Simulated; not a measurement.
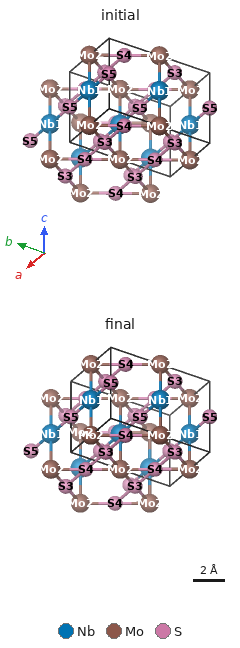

The structure of crystalline NbMoS$_{3}$ (a generated structure, set up in Cmmm) before (top) and after (bottom) a relaxation, at one scale.

A ball-and-stick model of the conventional cell (2 times the calculation's cell), repeated 2 × 1 × 1 with one cell outlined, seen from a free direction. Lengths and directions refer to the drawn axes.

These are results of an electronic-structure code, DFT PBE, scalar-relativistic, plane waves, PAW, not measurements. Set-up: plane-wave cutoff 420 eV; k-point mesh 10 × 10 × 8; occupations gaussian; smearing width 0.1 eV; no spin polarisation; cell and atoms relaxed; force threshold 0.01 eV/Å; at most 80 steps.

Question: Describe what moved and what it gained.

Answer: The atoms keep their places relative to the cell (all moves are under 0.005 Å). The drawn cell changes as follows: a 4.841 → 4.909 Å (+1.4 %), b 7.850 → 7.706 Å (−1.8 %), c 5.509 → 5.554 Å (+0.8 %); the volume changes by +0.4 %. Near-neighbour distances that change, for instance: Nb1–S5 2.421 → 2.455 Å, S3–S4 2.421 → 2.455 Å, Nb1–Mo2 2.754 → 2.777 Å, Mo2–S3 2.306 → 2.284 Å. The space group stays Cmmm (No. 65). After 4 accepted moves (5 points after the start) the energy has fallen by 18.7 meV per cell of the calculation. All forces vanish by symmetry, so only the cell relaxes. Pressure: 0.28 GPa at the start and 0.00 GPa at the end. At 1 point the geometry stayed and the basis and grid were re-selected for the new cell (energy shift of less than 0.05 meV per cell of the calculation at most each time). The run took 2.9 min on 1 thread of Arm Neoverse V1, on a shared host, peak memory 0.62 GiB.
